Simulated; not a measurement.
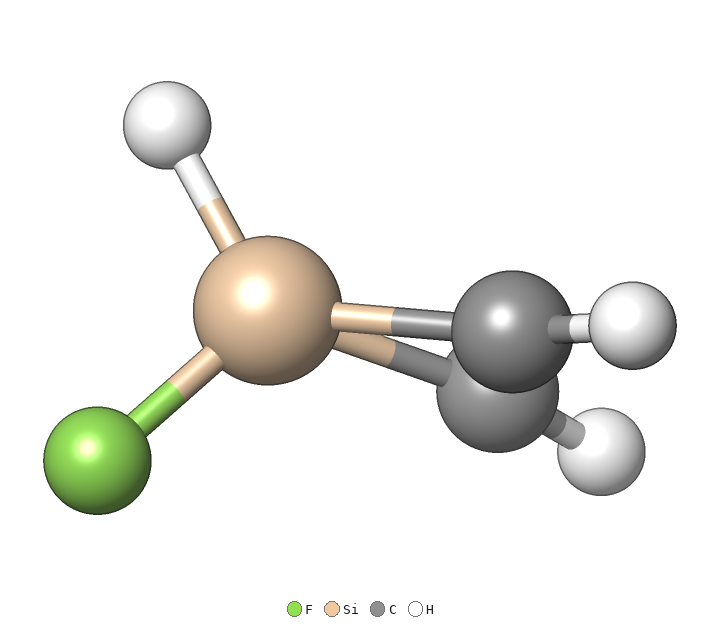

The picture shows a molecular structure as a ball-and-stick model. Every bond is drawn as one stick, whatever its order.

Computed geometry: PBE0-D4/def2-TZVP optimisation. No frequency run is at hand to confirm it as a minimum.

Describe the molecule.

The molecule is C₂H₃FSi. This geometry has Cs symmetry.

Run time: the PBE0-D4/def2-TZVP run behind this (7 atoms in its input) took 15 s (wall time) on 2 threads of Arm Neoverse V2. The host was shared, and the program was a development build.
